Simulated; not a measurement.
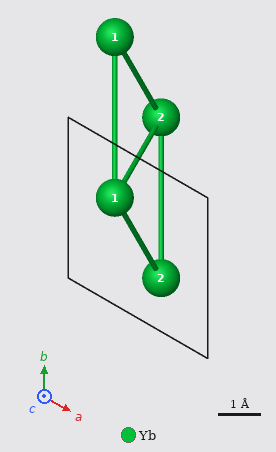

A crystal of Yb (built on the hcp type), before the relaxation. Style: ball-and-stick. Shown: the cell of the calculation, repeated 1 × 2 × 1 with one cell outlined, along the c axis.

These are results of DFT PBE, scalar-relativistic, plane waves, PAW, not measurements.

Input
```yaml
crystal:
  lattice:
    - [3.8817471086, 0.0, 0.0]
    - [-1.9408735543, 3.3616916071, 0.0]
    - [0.0, 0.0, 6.340186944]
  atoms:
    - { symbol: Yb, position: [0.3333333333, 0.6666666667, 0.75] }
    - { symbol: Yb, position: [0.6666666667, 0.3333333333, 0.25] }
basis:
  ecutwfc: 600
  ecutrho_ratio: 5
kpoints:
  mp_grid: { grid: [12, 12, 8] }
hamiltonian:
  xc: pbe
scf:
  occupations: { method: gaussian, width: 0.05 }
output:
  forces: true
  stress: true
  eigenvalues: true
relax:
  f_tol: 0.01
  max_steps: 60
  cell: { stress_tol: 0.04 }
```

Question: What does the optimiser find from here?

Answer: No atom moves by more than 0.005 Å relative to the cell. The drawn cell changes as follows: a = b 3.882 → 3.686 Å (−5.0 %), c 6.340 → 6.036 Å (−4.8 %); the volume changes by −14.2 %. Near-neighbour distances that change, for instance: Yb1–Yb1 3.882 → 3.686 Å. The space group stays P6_3/mmc (No. 194). The energy falls by 86.7 meV per cell of the calculation in 4 accepted moves (5 points after the start). All forces vanish by symmetry, so only the cell relaxes. Pressure: −2.09 GPa at the start and 0.00 GPa at the end. At 1 point the geometry stayed and the basis and grid were re-selected for the new cell (energy shift of less than 0.05 meV per cell of the calculation at most each time).

History of the run:

```tsv
step	E − E(0), meV/atom	pressure, GPa	volume, Å³/atom	note
0	0.00	-2.09	41.367	
1	-26.07	-1.45	39.034	
2	-42.00	0.49	34.608	
3	-43.33	-0.06	35.628	
4	-43.35	0.00	35.512	
5	-43.34	0.00	35.512	same geometry, new basis
```

The structure at the end:

```
Yb
1.0
     3.68597    0.00000    0.00000
    -1.84298    3.19214    0.00000
     0.00000    0.00000    6.03627
Yb
2
Direct
  0.33333 0.66667 0.75000
  0.66667 0.33333 0.25000
```

After the run, drawn alike:

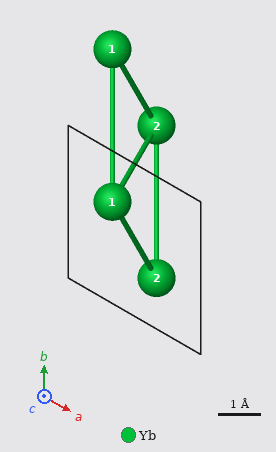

Limits of the set-up: 4f states are treated without a Hubbard U.

Cost: the PBE cell relaxation behind this (2 atoms in its input) needed 66 s on 2 threads (processor not recorded). The program was a development build.
